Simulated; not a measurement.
# The crystal structure of SnPb

SnPb in the cubic space group Fm3̄m, with a = 6.222 Å. Cell and atoms were relaxed with PBEsol.

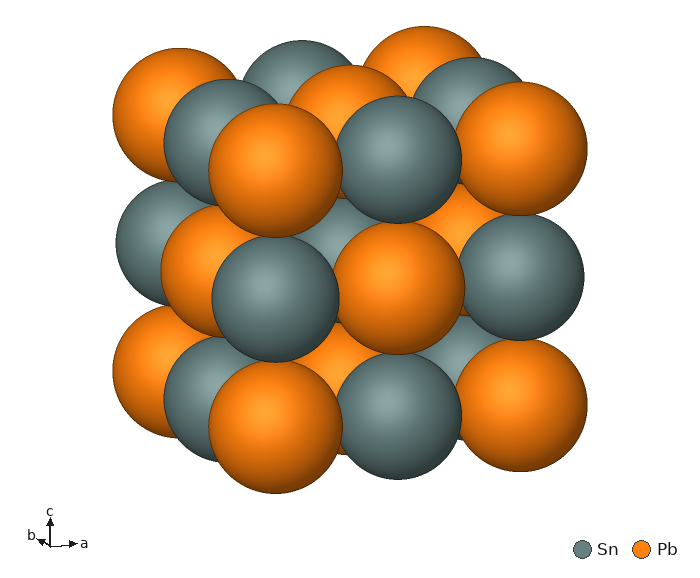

Balls are drawn so that nearest neighbours touch.

Each Sn has six Pb neighbours, 3.11 Å away, at the corners of a regular octahedron. Around each Pb lie six Sn, at the corners of a regular octahedron, 3.11 Å away.

With 4 formula units in a cell of 240.9 Å³ the density is 8.99 g/cm³. This arrangement was built for the calculation; it isn't taken from a measured crystal.

Run time: 5.4 s on 4 threads of Arm Neoverse V1, shared host (cell relaxation, PBEsol, SnPb, 2 atoms, k-mesh 12×12×12, cutoff 420 eV).
